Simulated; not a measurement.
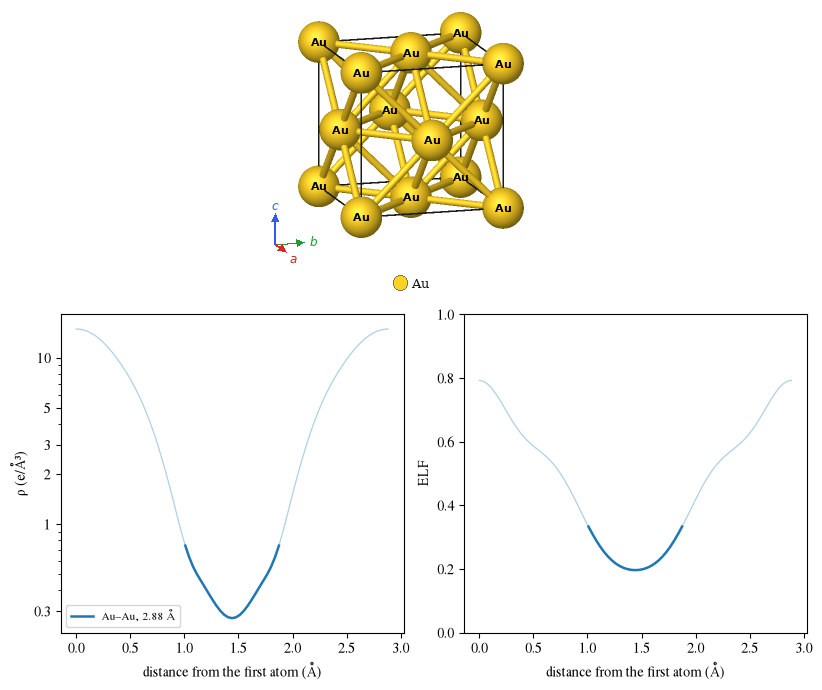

The picture shows: Au. Valence charge density (pseudo) and ELF along straight lines between neighbouring atoms. Thin, pale parts lie inside the atomic spheres. The structure is drawn too.

Space group Fm-3m; a generated structure, not necessarily the stable one; computed pressure about 6 GPa in this cell; computed without spin polarisation.

These are results of an electronic-structure code, DFT r2SCAN, scalar-relativistic, plane waves, PAW, not measurements.

In a PAW calculation such maps are meaningful between the atoms, not at the nuclei.

> What can be read from the curves?

Au–Au (2.88 Å): the density is about 0.27 e/Å³ at the midpoint; the ELF is about 0.20 at the midpoint; no shared electron pair shows on this line.

Run time: the r2SCAN single point behind this needed 3.9 s (wall time) on 8 threads of Arm Neoverse V1, with a peak memory of 0.54 GiB. The host was shared, and the program was a development build.
